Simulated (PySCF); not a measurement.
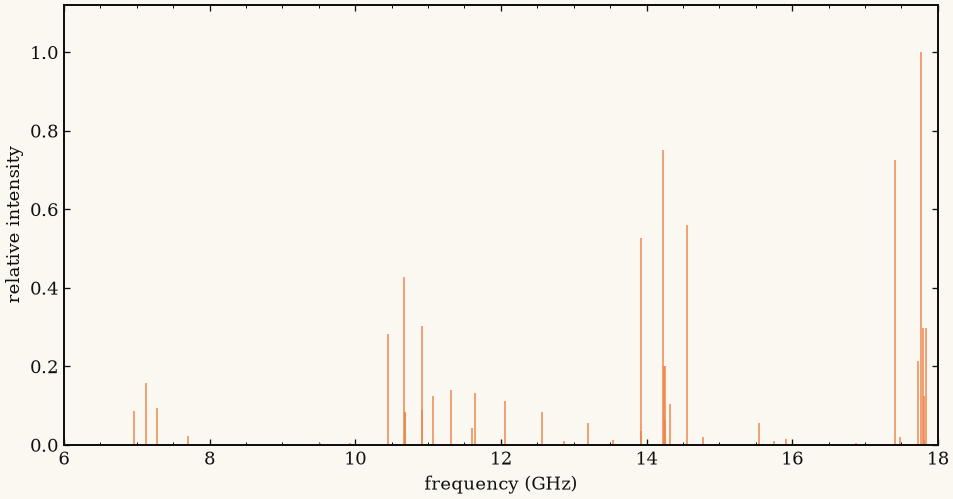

Simulated rotational absorption lines between 6 and 18 GHz at 2 K: rigid rotor with the equilibrium constants and dipole of one optimised conformer (PBE0-D3(BJ)/def2-SVP, PySCF 2.14.0), commonest isotopes; no centrifugal distortion, hyperfine structure, internal rotation or nuclear-spin weights; lines within 1 MHz of each other are summed.

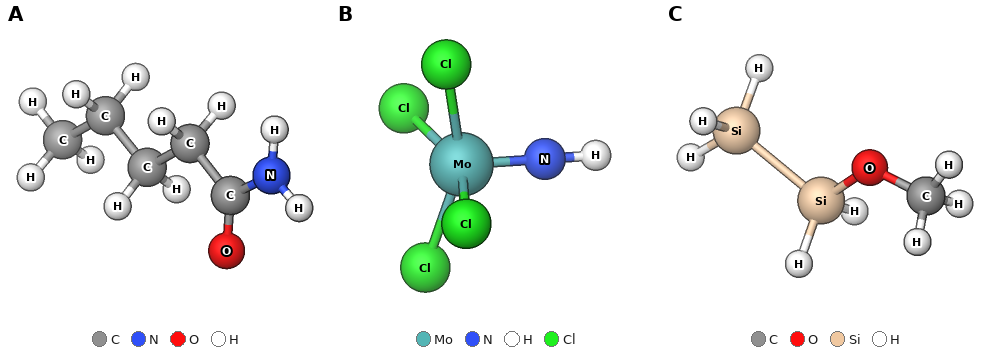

### Which molecule gives this spectrum? The candidates are drawn in the second picture.

Structure C, CH₈OSi₂, SMILES CO[SiH2][SiH3]. Rotational constants A, B, C = 12.62, 1.859, 1.702 GHz, |μa|, |μb|, |μc| = 0.98, 0.57, 0.01 D.

Known limits of this run: coarse grid, loose stop and no frequency check, small forces are noise and the end may be a saddle.

Timing: 3 timed runs behind this (PBE0-D3(BJ)/def2-SVP geometry optimisation; inputs of 7 to 18 atoms) took 23 to 66 s of wall time each, on one thread (processor not recorded).
